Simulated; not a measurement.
# Scatterers in a linear C chain

Aim: how strongly do single defects scatter electrons in this chain?

Program: an electronic-structure code. Level of theory: DFT PBE, plane waves, PAW; relaxation of a chain's period, in the first sound run; inputs show where later runs differ. Results are calculated unless marked as measured.

### 1. The structure

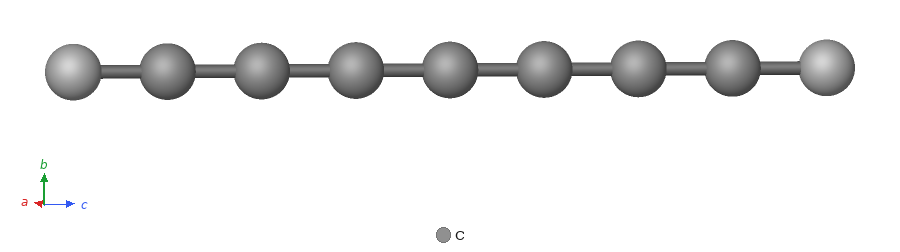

Start, viewed from the side, with the c axis across the page; carbon grey. 1×1×6 cells are drawn. Some periodic images of atoms are drawn too.

The cell holds 1 atom: 1 C. Its edges and angles: a = 7.500 Å, b = 7.500 Å, c = 1.414 Å, α = 90.0°, β = 90.0°, γ = 90.0°. Vacuum lies along a and b. The structure's axis is c.

### 2. Relaxing the period

Band widths follow the bond lengths, so the chain is relaxed first. The atoms and the third cell vector are free; the box across stays fixed as vacuum. Moments are seeded so that a magnetic state can form if it lies lower. A Fermi-Dirac smearing is set since the result may be a metal. The pressure printed is a third of the stress's trace over the whole box, vacuum included; only the stress along the axis is relaxed.

Contents of input.yaml:

```yaml
crystal:
  lattice:
    - [7.5, 0.0, 0.0]
    - [0.0, 7.5, 0.0]
    - [0.0, 0.0, 1.4136]
  atoms:
    - { symbol: C, position: [0.5, 0.5, 0.0], spin: 0.3 }
magnetization:
  spin_polarized: true
kpoints:
  mp_grid: { grid: [1, 1, 57] }
scf:
  occupations: { method: fermi_dirac, width: 0.05 }
hamiltonian:
  xc: pbe
relax:
  cell: { fix: [a, b, alpha, beta, gamma] }
  max_steps: 60
```

Started as:

```
$ dft run input.yaml --threads 4 --pin off --max-ram 8192MiB --backend cpu --events-out ev --progress --plain --runs-dir out
```

Numbers of over 12 decimals in the logs are rounded to 6 here.

The log of the run:

```text
Engine: dft, aarch64-unknown-linux-gnu
Pseudopotentials: kind: paw
Pseudopotential: C, paw, valence charge 4, recommended cutoff 420 eV (normal), C.paw
Functional definition: PBE
  parameter kappa = 0.804
  parameter beta = 0.066725
  exchange = pbe_x(kappa = kappa, mu = beta*pi^2/3)
  correlation = pbe_c(beta = beta)
Crystal: 1 atoms, lattice volume = 79.515 Å³
Basis set: ecut = 420 eV, 1581 PW (Γ), exchange–correlation on 108×108×20 points (8 copies of the dense FFT grid, shifted against one another)
Bands: 7, of which v1, the nominal top of the filled ones, is band 2 counted from 1 (1 counted from 0)
Symmetry: 16 space group operations
Space group: P4/mmm (ITA 123), of the structure as read, at distance tolerance 4.3e-5 Å
Magnetic group: BNS 123.339 (UNI 999), of the structure as read, at distance tolerance 4.3e-5 Å
k-points: 29 of 57
Non-local potential: C, projectors of the file, l = 0: 2, l = 1: 2, l = 2: 1
PAW form: soft (Blöchl's): semilocal exchange-correlation on the pseudo side does not see the compensation charge
PAW one-centre angular grid: C, 110 points (default); XC on 64 Gauss nodes
Initial density: superposition of atomic densities (neutral atoms: chi_scale 0, normalization atom)
Starting moments: Σ|m| = 0.3 μB on 1 of 1 site
Initial wavefunctions: pseudopotential atomic-orbital guess
Functional: x = pbe(κ = 0.804, μ = 0.219515), c = pbe(β = 0.066725)
SCF iter   1: F=—  HF=-249.711465 eV  |F-HF|=—  |Δ(HF+E_count)|=         —  Δρ=2.01e-2 (↑1.34e-2 ↓2.01e-2)  dr2=7.48e-1  dr2_m=2.95e-2  M=0.041 μB ∫|m|=0.043 μB  β_m=0.30  ethr=3.10e-3  ⟨swp⟩=6.2  Hψ=3228  notcnv=0
preconditioner: auto → none  [insulator: Δε(μ)=0.434 eV  Ē_g=16.226 eV  σ=0.050 eV  W_gap=0.55  n_scr=8 (ndim 8)  ℏωp=7.2 eV  f_vac=0.680  D(μ)=0.41/eV (n_scr^D=4)  ε∞_Penn≈1.2]
SCF iter   2: F=—  HF=-249.503551 eV  |F-HF|=—  |Δ(HF+E_count)|=   2.08e-1  Δρ=1.22e-2 (↑8.33e-3 ↓1.22e-2)  dr2=2.18e-1  dr2_m=1.57e-2  M=0.036 μB ∫|m|=0.037 μB  β_m=0.30  ethr=3.10e-3  ⟨swp⟩=2.9  Hψ=1193  notcnv=0  defer=30
SCF iter   3: F=—  HF=-249.434977 eV  |F-HF|=—  |Δ(HF+E_count)|=   6.86e-2  Δρ=4.55e-3 (↑4.55e-3 ↓3.76e-3)  dr2=8.30e-3  dr2_m=7.98e-3  M=0.034 μB ∫|m|=0.035 μB  β_m=0.30  ethr=3.10e-3  ⟨swp⟩=2.1  Hψ=727  notcnv=0  defer=30
SCF iter   4: F=—  HF=-249.438199 eV  |F-HF|=—  |Δ(HF+E_count)|=   3.22e-3  Δρ=2.61e-3 (↑2.15e-3 ↓2.61e-3)  dr2=5.02e-4  dr2_m=4.05e-3  M=0.032 μB ∫|m|=0.033 μB  β_m=0.30  ethr=2.07e-4  ⟨swp⟩=2.7  Hψ=694  notcnv=0  defer=43
SCF iter   5: F=—  HF=-249.439758 eV  |F-HF|=—  |Δ(HF+E_count)|=   1.56e-3  Δρ=1.74e-3 (↑1.74e-3 ↓1.72e-3)  dr2=5.59e-6  dr2_m=2.18e-3  M=0.030 μB ∫|m|=0.030 μB  β_m=0.30  ethr=1.26e-5  ⟨swp⟩=2.6  Hψ=577  notcnv=0  defer=43
SCF iter   6: F=—  HF=-249.440697 eV  |F-HF|=—  |Δ(HF+E_count)|=   9.39e-4  Δρ=1.31e-3 (↑1.29e-3 ↓1.31e-3)  dr2=6.82e-7  dr2_m=1.23e-3  M=0.027 μB ∫|m|=0.027 μB  β_m=0.30  ethr=1.40e-7  ⟨swp⟩=2.2  Hψ=710  notcnv=0  defer=42
SCF iter   7: F=—  HF=-249.441223 eV  |F-HF|=—  |Δ(HF+E_count)|=   5.27e-4  Δρ=9.98e-4 (↑9.98e-4 ↓9.97e-4)  dr2=1.62e-9  dr2_m=7.25e-4  M=0.023 μB ∫|m|=0.023 μB  β_m=0.30  ethr=1.70e-8  ⟨swp⟩=2.2  Hψ=511  notcnv=0  defer=42
Mixer restart at iter 7: flushing history
spin-set hold released at iteration 7 (site moments contracting): the magnetisation degrees of freedom join the quasi-Newton model from the next iteration; the mixer history was flushed
SCF iter   8: F=—  HF=-249.441537 eV  |F-HF|=—  |Δ(HF+E_count)|=   3.14e-4  Δρ=7.80e-4 (↑7.80e-4 ↓7.80e-4)  dr2=9.77e-10  dr2_m=4.44e-4  M=0.020 μB ∫|m|=0.020 μB  β_m=0.60  ethr=4.06e-11  ⟨swp⟩=3.6  Hψ=679  notcnv=0  defer=42
SCF iter   9: F=—  HF=-249.442087 eV  |F-HF|=—  |Δ(HF+E_count)|=   5.49e-4  Δρ=1.73e-4 (↑1.73e-4 ↓1.73e-4)  dr2=1.52e-10  dr2_m=2.18e-5  M=0.006 μB ∫|m|=0.006 μB  β_m=0.82  ethr=2.44e-11  ⟨swp⟩=4.2  Hψ=749  notcnv=0  defer=42
SCF iter  10: F=—  HF=-249.442121 eV  |F-HF|=—  |Δ(HF+E_count)|=   3.42e-5  Δρ=3.46e-5 (↑3.45e-5 ↓3.46e-5)  dr2=1.79e-10  dr2_m=8.69e-7  M=0.001 μB ∫|m|=0.001 μB  β_m=0.91  ethr=3.80e-12  ⟨swp⟩=4.6  Hψ=781  notcnv=0  defer=42
SCF iter  11: F=—  HF=-249.442122 eV  |F-HF|=—  |Δ(HF+E_count)|=   1.49e-6  Δρ=3.13e-6 (↑3.13e-6 ↓2.80e-6)  dr2=1.87e-10  dr2_m=6.39e-9  M=-0.000 μB ∫|m|=0.000 μB  β_m=0.96  ethr=3.80e-12  ⟨swp⟩=4.6  Hψ=972  notcnv=0
SCF iter  12: F=—  HF=-249.442122 eV  |F-HF|=—  |Δ(HF+E_count)|=   8.73e-9  Δρ=4.54e-7 (↑4.54e-7 ↓2.68e-7)  dr2=1.49e-10  dr2_m=7.64e-11  M=0.000 μB ∫|m|=0.000 μB  β_m=0.79  ethr=3.80e-12  ⟨swp⟩=3.0  Hψ=799  notcnv=0
SCF iter  13: F=—  HF=-249.442122 eV  |F-HF|=—  |Δ(HF+E_count)|=  5.48e-11  Δρ=1.67e-7 (↑1.63e-7 ↓1.67e-7)  dr2=2.23e-14  dr2_m=1.99e-11  M=0.000 μB ∫|m|=0.000 μB  β_m=0.82  ethr=3.72e-12  ⟨swp⟩=2.0  Hψ=681  notcnv=0
SCF iter  14: F=-249.442122 eV  HF=-249.442122 eV  |F-HF|=1.14e-13  |Δ(HF+E_count)|=  4.10e-11  Δρ=1.78e-8 (↑1.78e-8 ↓1.70e-8)  dr2=6.87e-15  dr2_m=2.18e-13  M=0.000 μB ∫|m|=0.000 μB  ethr=1.00e-12  ⟨swp⟩=2.0  Hψ=677  notcnv=0
WARN: the starting moments were not kept: the SCF closed with an absolute magnetisation of 7.0e-7 μB, where they sum to 0.3 μB in size (1 site). That is at most 0.1 of that sum. Measured as dr2_m measures the in/out step, that magnetisation stands 2.4e-13 eV from none, at or under the dr2_threshold of 1.0e-7 eV: it is no larger than a step whose dr2_m would equal this threshold. The system may hold no moment; this SC [...]
SCF 1 converged in 14 iterations: F = -249.442122 eV  dr2 = 6.87e-15
  greatest PAW one-centre occupation: 0.628 electrons in one spin orbital (limit 2), on the C atom at site 0 (counted from 0), in its partial waves of l = 0
relax step   1: F+E_penalty+E_count = -249.44212248 eV  Δ(F+E_penalty+E_count) = +0.000e0 eV  max|allowed force component| = 0.000e0 eV/Å  Δτ_max = 0.0000 Å  P = -6.616 GPa  Ω = 79.515 Å³  fix = [a, b, alpha, beta, gamma]  reactions: a +0.018, b +0.018 GPa  (14 SCF iters, dr2 threshold 1.00e-7 eV, accepted)
Crystal: 1 atoms, lattice volume = 75.639 Å³
Basis set: ecut = 420 eV, 1501 PW (Γ), exchange–correlation on 108×108×20 points (8 copies of the dense FFT grid, shifted against one another)
Initial density: handed on by an earlier stage of this run
Starting moments: Σ|m| = 0.3 μB on 1 of 1 site; this step starts from the density that it was given
Initial wavefunctions: those handed on with the density
iter 1 solved again at ethr=1.73e-3 eV; its pass at ethr=3.10e-3 eV (dr2=6.93e-2 eV) is discarded
[...]
SCF iter   6: F=-249.958714 eV  HF=-249.958714 eV  |F-HF|=1.22e-8  |Δ(HF+E_count)|=   4.55e-7  Δρ=4.52e-6 (↑4.50e-6 ↓4.52e-6)  dr2=1.76e-9  dr2_m=1.19e-8  M=0.000 μB ∫|m|=0.000 μB  β_m=0.96  ethr=2.14e-10  ⟨swp⟩=4.3  Hψ=956  notcnv=0
iter 7 did not close the SCF: its close was put off for a magnetic moment that had not settled (scf_convergence_deferred on its scf_iter line)
SCF iter   7: F=-249.958714 eV  HF=-249.958714 eV  |F-HF|=1.73e-11  |Δ(HF+E_count)|=   2.41e-8  Δρ=3.48e-7 (↑3.48e-7 ↓3.05e-7)  dr2=7.00e-11  dr2_m=3.65e-11  M=0.000 μB ∫|m|=0.000 μB  β_m=0.93  ethr=4.40e-11  ⟨swp⟩=1.5  Hψ=1160  notcnv=0
SCF iter   8: F=-249.958714 eV  HF=-249.958714 eV  |F-HF|=5.12e-13  |Δ(HF+E_count)|=  5.72e-11  Δρ=3.46e-8 (↑3.46e-8 ↓2.84e-8)  dr2=3.75e-13  dr2_m=4.71e-13  M=0.000 μB ∫|m|=0.000 μB  ethr=1.75e-12  ⟨swp⟩=1.0  Hψ=1104  notcnv=0
the starting moments were not kept: the SCF closed with an absolute magnetisation of 4.9e-7 μB, where they sum to 0.3 μB in size (1 site). That is at most 0.1 of that sum. Measured as dr2_m measures the in/out step, that magnetisation stands 1.4e-13 eV from none, at or under the dr2_threshold of 1.0e-7 eV: it is no larger than a step whose dr2_m would equal this threshold.
SCF 3 converged in 8 iterations: F = -249.958714 eV  dr2 = 3.75e-13
  greatest PAW one-centre occupation: 0.697 electrons in one spin orbital (limit 2), on the C atom at site 0 (counted from 0), in its partial waves of l = 0
relax step   3: F+E_penalty+E_count = -249.95871386 eV  Δ(F+E_penalty+E_count) = -1.302e-1 eV  max|allowed force component| = 0.000e0 eV/Å  Δτ_max = 0.0000 Å  P = +0.530 GPa  Ω = 71.762 Å³  energy of the carried Pulay correction = +2.330e-3 eV  fix = [a, b, alpha, beta, gamma]  reactions: a +0.033, b +0.033 GPa  (8 SCF iters, dr2 threshold 1.00e-7 eV, accepted)
[...]
relax step   4: F+E_penalty+E_count = -249.96041454 eV  Δ(F+E_penalty+E_count) = -1.701e-3 eV  max|allowed force component| = 0.000e0 eV/Å  Δτ_max = 0.0000 Å  P = +0.009 GPa  Ω = 72.160 Å³  energy of the carried Pulay correction = +2.201e-3 eV  fix = [a, b, alpha, beta, gamma]  reactions: a +0.033, b +0.033 GPa  (7 SCF iters, dr2 threshold 1.00e-7 eV, accepted)
[...]
relax step   5: F+E_penalty+E_count = -249.95914738 eV  Δ(F+E_penalty+E_count) = +1.267e-3 eV  max|allowed force component| = 0.000e0 eV/Å  Δτ_max = 0.0000 Å  P = -0.015 GPa  Ω = 72.160 Å³  fix = [a, b, alpha, beta, gamma]  reactions: a +0.013, b +0.013 GPa  stress off target by 7.21e-2 GPa on what of the cell is left free  SCF on the basis re-selected at this cell (its energy is not comparable with the rows above)  (5 SCF iters)
[...]
relax step   6: F+E_penalty+E_count = -249.95915804 eV  Δ(F+E_penalty+E_count) = -1.065e-5 eV  max|allowed force component| = 0.000e0 eV/Å  Δτ_max = 0.0000 Å  P = +0.008 GPa  Ω = 72.141 Å³  energy of the carried Pulay correction = +6.447e-6 eV  fix = [a, b, alpha, beta, gamma]  reactions: a +0.013, b +0.013 GPa  (6 SCF iters, dr2 threshold 1.30e-8 eV, accepted)
iter 1 solved again at ethr=7.34e-8 eV; its pass at ethr=3.10e-3 eV (dr2=2.94e-6 eV) is discarded
SCF iter   1: F=—  HF=-249.959146 eV  |F-HF|=—  |Δ(HF+E_count)|=         —  Δρ=7.31e-7 (↑7.31e-7 ↓7.31e-7)  dr2=1.34e-10  dr2_m=2.74e-13  M=0.000 μB ∫|m|=0.000 μB  β_m=0.30  ethr=7.34e-8  ⟨swp⟩=3.3  Hψ=4434  notcnv=0
eigensolver tolerance schedule: the retry pair's looser diagonalisation over-reported the residual by 21861.63 of it (diagonalisation noise at 1.07 of the residual, at the tolerance the schedule requests for it); recorded, not acted on — ethr = c·dr2/N_el stays at c = 1.0e-1
preconditioner: auto → none  [insulator: Δε(μ)=0.742 eV  Ē_g=19.161 eV  σ=0.050 eV  W_gap=0.75  n_scr=12 (ndim 8)  ℏωp=8.7 eV  f_vac=0.734  D(μ)=0.53/eV (n_scr^D=4)  ε∞_Penn≈1.2]
SCF iter   2: F=—  HF=-249.959146 eV  |F-HF|=—  |Δ(HF+E_count)|=   2.72e-8  Δρ=4.96e-7 (↑4.95e-7 ↓4.96e-7)  dr2=6.30e-11  dr2_m=9.57e-14  M=0.000 μB ∫|m|=0.000 μB  β_m=0.58  ethr=3.36e-12  ⟨swp⟩=3.1  Hψ=625  notcnv=0
SCF iter   3: F=—  HF=-249.959146 eV  |F-HF|=—  |Δ(HF+E_count)|=  2.38e-10  Δρ=1.14e-7 (↑1.07e-7 ↓1.14e-7)  dr2=1.54e-11  dr2_m=5.39e-14  M=0.000 μB ∫|m|=0.000 μB  β_m=0.49  ethr=1.58e-12  ⟨swp⟩=2.3  Hψ=522  notcnv=0
SCF iter   4: F=-249.959146 eV  HF=-249.959146 eV  |F-HF|=1.82e-12  |Δ(HF+E_count)|=  3.33e-12  Δρ=4.51e-8 (↑3.69e-8 ↓4.51e-8)  dr2=3.86e-12  dr2_m=3.41e-14  M=0.000 μB ∫|m|=0.000 μB  ethr=1.00e-12  ⟨swp⟩=4.8  Hψ=1007  notcnv=0
the starting moments were not kept: the SCF closed with an absolute magnetisation of 1.8e-7 μB, where they sum to 0.3 μB in size (1 site). That is at most 0.1 of that sum. Measured as dr2_m measures the in/out step, that magnetisation stands 2.2e-14 eV from none, at or under the dr2_threshold of 1.0e-11 eV: it is no larger than a step whose dr2_m would equal this threshold.
SCF 7 converged in 4 iterations: F = -249.959146 eV  dr2 = 3.86e-12
relax step   7: F+E_penalty+E_count = -249.95914607 eV  Δ(F+E_penalty+E_count) = +1.196e-5 eV  max|allowed force component| = 0.000e0 eV/Å  Δτ_max = 0.0000 Å  P = +0.008 GPa  Ω = 72.141 Å³  fix = [a, b, alpha, beta, gamma]  reactions: a +0.013, b +0.013 GPa  stress off target by 1.21e-3 GPa on what of the cell is left free  SCF on the basis re-selected at this cell (its energy is not comparable with the rows above)  (4 SCF iters)
basis re-selected at this cell: Δ(F+E_penalty+E_count) = +1.196e-5 eV, ΔP = +0.000 GPa vs the last step (what re-selecting the basis moved, of the pressure what is left beyond the Pulay correction that the steps carried, after the strain that the cell walked since its last selection, with what the two solves' SCF thresholds leave and, on support functions, any second-order correction that the steps lacked; it is no measure of the basis error at this ecutwfc). This SCF's stress stands 1.21e-3 GPa from its target on what of the cell is left free (relax.cell.stress_tol is 5.00e-2 GPa) and its largest allowed force component is 0.00e0 eV/Å (relax.f_tol is 1.00e-2 eV/Å): [rest of the remark cut]
SCF converged after 4 iterations
Magnetization: 0.0000 μB (2.0000 up, 2.0000 down)
Absolute magnetization: 0.0000 μB (∫|ρ↑−ρ↓|, with the PAW one-centre terms)
Spin contamination: 0.0000 ħ² per cell (⟨S²⟩ above its minimum at these occupations)
Per-site moments (μB) at R_I (Å): [(6.321165474888179e-8, 0.529038)]
Free energy (F): -249.959146 eV
Harris-Foulkes:  -249.959146 eV  (|F-HF|=1.82e-12)
Internal energy: -249.955200 eV  (E = F + TS)
E sigma→0 (E₀):  -249.957173 eV
Entropy (-TS):   -0.003946 eV (-3.946 meV/atom)
Fermi energy:    -3.929300 eV
--- Per-component energies (eV) ---
  E_band       = -48.247190
  E_kinetic    = 88.451185
  E_local      = -462.316646  (includes V_loc(G=0)·N_el)
  E_nonlocal   = 27.911891
  E_hartree    = 181.071619
  E_xc         = -46.660843
  E_vxc        = -57.552397  (∫ρ·V_xc dr)
  E_paw        = -99.421736  (= ΣΔE_a)
  E_vpaw       = -6.884434  (= ΣTr[D̂ρ^β])
  E_aug_tail   = 0.000008  (compensation charges beyond the density's cutoff)
  E_ewald      = 61.009323
  E_smearing   = -0.003946  (= −TS)
  E_closure    = 0.000000  (closes the sum)
  Σ components = -249.959146   (vs F -249.959146, Δ=0.00e0)
--- Forces (eV/Å), atoms counted from 1 ---
  atom   1  C      0.00000000    -0.00000000     0.00000000
  max |Σ_I F_I| component: 1.10e-29 eV/Å
--- Stress (GPa, compression-positive) ---
        0.013066       0.000000       0.000000
        0.000000       0.013066       0.000000
        0.000000       0.000000      -0.001206
  P = ⅓ Tr σ = 0.0083 GPa (0.083 kbar)
--- Relaxed structure (5 steps of the walk, 5 accepted, 2 SCFs on fresh bases) ---
  F+E_penalty+E_count = -249.95914607 eV   max|allowed force component| = 0.000e0 eV/Å   (the final SCF, on the basis selected at the relaxed cell)
  cell:  # Å, volume = 72.1415 Å³
    - [7.5, 0.0, 0.0]
    - [0.0, 7.5, 0.0]
    - [0.0, 0.0, 1.282516]
  atoms:
    - { symbol: C, position: [0.5, 0.5, 0.0] }
```

Wall time 5.8 s (4 threads of Arm Neoverse V1, shared host); peak memory 0.31 GiB; 19 s of CPU time.

The steps of the relaxation:

```tsv
step	energy less that of the first step (eV)	largest force component (eV/Å)	pressure (GPa)	volume (Å³)
1	0.0000	0.0000	-6.62	79.52
2	-0.3864	0.0000	-3.76	75.64
3	-0.5166	0.0000	0.53	71.76
4	-0.5183	0.0000	0.01	72.16
5*	-0.5170	0.0000	-0.02	72.16
6	-0.5170	0.0000	0.01	72.14
7*	-0.5170	0.0000	0.01	72.14
```

Relaxation steps marked * repeat the geometry before them on a plane-wave basis chosen anew for their cell, so energy and pressure can jump there.

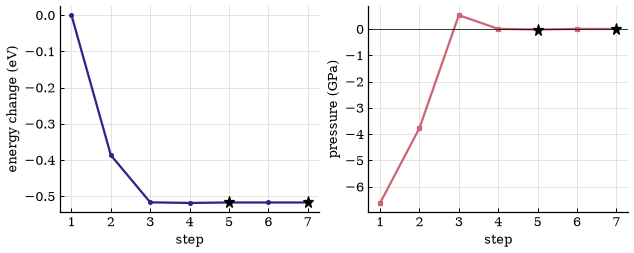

Energy and pressure along the relaxation. Stars mark steps on a basis chosen anew.

```tsv
cell as run	before	after	change
c (Å)	1.414	1.283	-9.3 %
```

The relaxed structure:

```cif
data_structure
_symmetry_space_group_name_H-M 'P 1'
_symmetry_Int_Tables_number 1
_cell_length_a 7.5000
_cell_length_b 7.5000
_cell_length_c 1.2825
_cell_angle_alpha 90.000
_cell_angle_beta 90.000
_cell_angle_gamma 90.000
_cell_volume 72.14
loop_
_atom_site_label
_atom_site_type_symbol
_atom_site_fract_x
_atom_site_fract_y
_atom_site_fract_z
_atom_site_occupancy
C1 C 0.50000 0.50000 0.00000 1
```

This step gave:

```
energy at zero smearing    : -249.9572 eV
cell length along the wire : 1.283 Å
```

The cell's length comes to 1.283 Å with no moment.

### 3. The perfect wire

This step: DFT PBE, plane waves, PAW; channels and complex bands of a perfect chain.

At the relaxed period the Bloch states of the perfect chain are found at each energy: those that move forward count the open channels, and those that decay describe how a disturbance dies away inside the wire itself. An energy step of 0.035 eV is under the 0.039 eV that the program asks for its thermal average at 300 K.

Contents of input.yaml:

```yaml
crystal:
  lattice:
    - [7.5, 0.0, 0.0]
    - [0.0, 7.5, 0.0]
    - [0.0, 0.0, 1.2825155507]
  atoms:
    - { symbol: C, position: [0.5, 0.5, 0.0] }
kpoints:
  mp_grid: { grid: [1, 1, 63] }
scf:
  occupations: { method: fermi_dirac, width: 0.05 }
hamiltonian:
  xc: pbe
output:
  transmission:
    e_range: [-2, 2]
    de: 0.035
    kmesh: [1, 1]
    reduced_basis: true
    leads: [[0, 0]]
```

The log of the run:

```text
[...]
Crystal: 1 atoms, lattice volume = 72.141 Å³
Basis set: ecut = 420 eV, 1405 PW (Γ)
Bands: 6, of which v1, the nominal top of the filled ones, is band 2 counted from 1 (1 counted from 0)
Symmetry: 16 space group operations
[...]
k-points: 32 of 63
[...]
SCF iter   1: F=—  HF=-249.958402 eV  |F-HF|=—  |Δ(HF+E_count)|=         —  Δρ=3.15e-3  dr2=2.75e-3  ethr=1.77e-3  ⟨swp⟩=5.6  Hψ=1640  notcnv=0
[...]
SCF iter   6: F=-249.959571 eV  HF=-249.959571 eV  |F-HF|=7.53e-12  |Δ(HF+E_count)|=   2.72e-9  Δρ=1.62e-7  dr2=2.01e-11  ethr=7.36e-12  ⟨swp⟩=2.9  Hψ=792  notcnv=0
SCF 1 converged in 6 iterations: F = -249.959571 eV  dr2 = 2.01e-11
[...]
transmission: 2 of 12 steps passed
transmission: 4 of 12 steps passed
[...]
transmission: 12 of 12 steps passed
SCF converged after 6 iterations
Free energy (F): -249.959571 eV
[...]
Internal energy: -249.956000 eV  (E = F + TS)
E sigma→0 (E₀):  -249.957786 eV
Entropy (-TS):   -0.003571 eV (-3.571 meV/atom)
Fermi energy:    -3.691265 eV
[...]
--- Band table (eV; the first three rows and the last of 32) ---
[...]
--- Transmission ---
  basis      : 497 plane waves across, 2 finite elements along
  points     : 1, standing for a mesh of 1 x 1
  filling    : by the input's occupations and mesh, since the crystals that have channels conduct as metals do. If one of these is a semiconductor, that mesh has misplaced its level
  energies   : 115 from -2.000000 to 1.990000 eV about the Fermi level, 0.035000 eV apart; the leads are filled to 0.000000 eV, and channels, transmission and decay are at -0.005000 eV
  crystal 0  : C1, at the sites [0, 0], period 1.2825 Å: whole cells are its period
    offset         : up to 0.0000 Å between an atom of the period and one for which it stands
    filled         : 112.3 meV over the level at which it is neutral
    channels       : 2.000000e0 a spin
    conductance    : 2.7549e14 S/m² at 300 K; may be off by some 0.0 % by where its bands' edges are placed, 0.0 % from the distance to neutral
```

The job ended after 3.8 s (4 threads; peak memory 0.33 GiB).

In the SCF lines HF is the Harris–Foulkes energy and dr2 the Hartree energy of the density residual, in eV; the loop may stop once dr2 is under the threshold and the program's other checks hold. Hψ counts applications of the Hamiltonian.

Numbers from this step:

- energy at zero smearing: -249.9578 eV
- channels at the energy nearest the Fermi level, one spin: 2
- conductance of the lead as this run defines it: 2.000 G₀
- band gap: 0 eV

The open channels of the lead, one spin stays at 2 for energy from -2 to 1.99 eV.

The slowest values at each energy, most degenerate partners merged, listed up to 1.5 1/Å. Table of Im kz of the slowest decaying states by energy, zero at the Fermi level:

```tsv
energy (eV)	decay 1 (Å⁻¹)	decay 2 (Å⁻¹)	decay 3 (Å⁻¹)	decay 4 (Å⁻¹)
-2.000	0.866	1.27	1.47	-
-1.510	0.869	1.22	1.42	1.47
-0.985	0.870	1.16	1.37	1.42
-0.495	0.867	1.10	1.32	1.38
-0.005	0.863	1.04	1.27	1.33
0.485	0.856	0.970	1.22	1.28
1.010	0.846	0.894	1.17	1.22
1.500	0.817	0.833	1.11	1.17
```

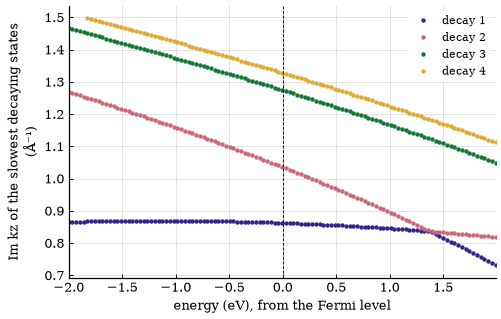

Im kz of the slowest decaying states, plotted against energy.

By hand: the program gives 2.7549 × 10^14 S/m² over the cell's cross-section of 56.25 Å² = 5.625 × 10^-19 m², so one cell conducts 1.550 × 10^-4 S. Divided by G0 = 2e²/h = 7.748 × 10^-5 S this is 2.00 G0, a resistance of 6.45 kΩ.

At the computed energy nearest the Fermi level there are 2 channels a spin, and the thermal average gives 2.00 G₀.

(Continued in part 2 of 3.)

[Logs are printed without paths, hosts, clocks, repeated set-up lines and the standing remarks that a program may print on its own settings, such as how far it seeks lower states.]

[Hosts, paths, dates, database ids (printed as entryN), source tags and the programs' standing remarks are cut or masked in the printed files.]
